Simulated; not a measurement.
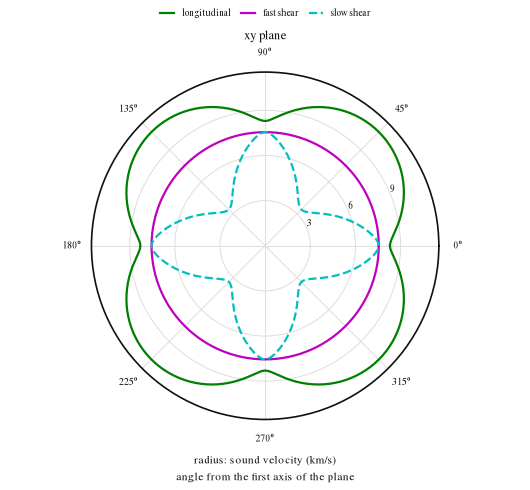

The picture above shows the sound velocities against the direction of travel in the xy plane, from the elastic constants and the density for Be₃NF₃, space group Pm-3m (No. 221) (cell built by us, not taken from a database).

Structure:
```
CELL_PARAMETERS angstrom
3.67876 0.00000 0.00000
0.00000 3.67876 0.00000
0.00000 0.00000 3.67876
ATOMIC_POSITIONS crystal
Be 0.00000 0.50000 0.50000
Be 0.50000 0.00000 0.50000
Be 0.50000 0.50000 0.00000
N 0.50000 0.50000 0.50000
F 0.50000 0.00000 0.00000
F 0.00000 0.50000 0.00000
F 0.00000 0.00000 0.50000
```

Calculation: elastic stress-strain coefficients at zero temperature from small strains of the given cell, Voigt order xx yy zz yz xz xy, Cartesian axes of the cell vectors; plane waves with PAW datasets, Γ-centred k mesh. Level: PBE, no spin polarisation.

wave cutoff 420 eV; k mesh 6×6×6; occupations fixed; ions relaxed; strain amplitude 0.002.

> How fast does sound travel along the Cartesian axes?

Along x the longitudinal wave runs at 8.30 km/s and the transverse ones at 7.55 and 7.55 km/s, the same along y and z; along x + y they run at 10.69, 7.55 and 3.40 km/s (density 3.27 g/cm³).

Limits of the calculation: cell is a saddle point at the zone centre.

The PBE elastic-constant run behind this (7 atoms in its input) needed 17 s of wall time on one thread (processor not recorded). The program was a development build.
